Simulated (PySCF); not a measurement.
C2H12O2Si4

The calculation's input:

```
{"job": {"kind": "nmr", "xc": "PBE0", "basis": "pcSseg-1"}, "charge": 0, "multiplicity": 1}
O      4.089744    -0.509112     1.394658
C      2.900523    -0.421328     1.493995
C      1.957769    -0.105362     0.362046
O      0.648739    -0.099103     0.805726
Si    -0.728703     0.068360    -0.109703
Si    -0.641399     2.161890    -1.166531
Si    -0.739949    -1.670134    -1.686085
Si    -2.222654    -0.122813     1.661975
H      2.373277    -0.569219     2.455373
H      2.101585    -0.851893    -0.432628
H      2.232465     0.872664    -0.060078
H      0.486552     2.299020    -2.101978
H     -1.858120     2.391777    -1.948007
H     -0.506301     3.298919    -0.247939
H     -1.976894    -1.649558    -2.468747
H     -0.624492    -3.012656    -1.103720
H      0.364911    -1.585171    -2.655180
H     -3.575682    -0.004820     1.106896
H     -2.181247    -1.399590     2.382165
H     -2.105272     0.918808     2.687458
```

Launched as:

```sh
OMP_NUM_THREADS=1 python probes_run.py task.json out
```

Geometry: GFN2-xTB.

Theory: PBE0/pcSseg-1, SCF density, gas phase, non-relativistic (PySCF 2.14.0).

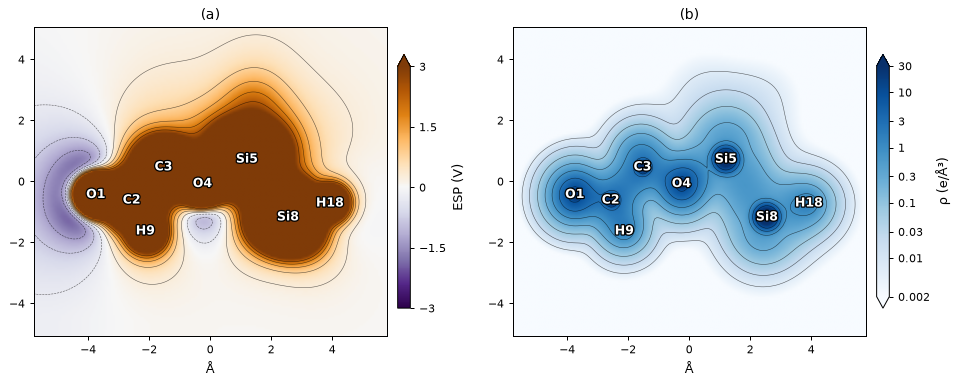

Figure 1. (a) electrostatic potential; (b) total electron density on the plane of atoms C2, C3 and O4.

What do the fields say about this system?

Answer. The plane passes through O, C, Si and H nuclei.
C–O (1.20 Å): the density is about 3.4 e/Å³ at the midpoint.
C–C (1.51 Å): ρ is about 1.8 e/Å³ halfway.
Si–O (1.66 Å): ρ is about 1.1 e/Å³ halfway.
Si–Si (2.33 Å): the density is about 0.66 e/Å³ at the midpoint.
C–H (1.11 Å): ρ at the midpoint is about 2 e/Å³.
In this plane, outside the dense part of the molecule, the potential is most negative (−1.9 V) near O1.

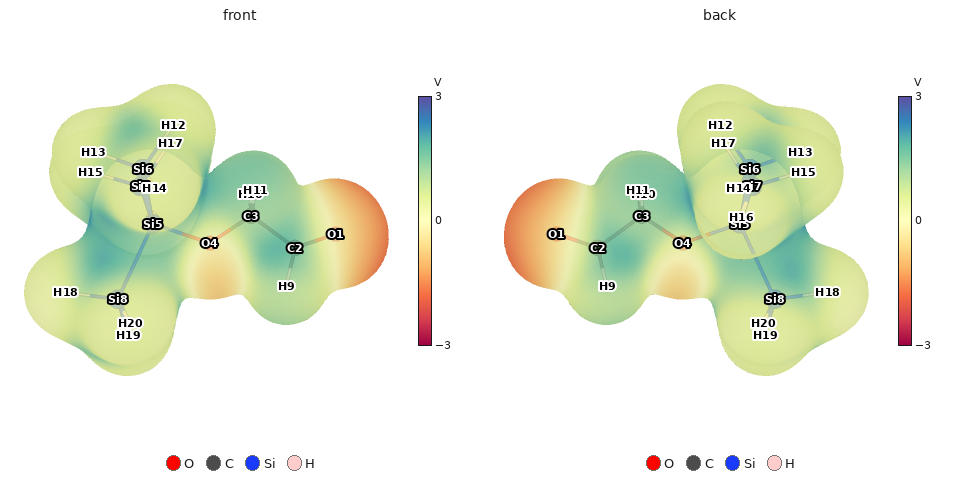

Figure 2. The electrostatic potential painted on the density surface at 0.004 e/bohr³, seen from the front and from behind; the colour scale runs from red (negative) to blue (positive).

Describe the electrostatic potential map.

Answer. The most negative region (about −1.7 V, or −39 kcal/mol for a unit charge) lies over O1, the most positive (about +2.2 V, or +51 kcal/mol for a unit charge) over Si5. O1 is a likely acceptor of a hydrogen bond.

Time and hardware: the PBE0/pcSseg-1 NMR shielding run behind this (20 atoms in its input) took 3.3 min (wall time) on one thread of AMD EPYC, with a peak memory of 1.1 GiB. The host was shared with other jobs.
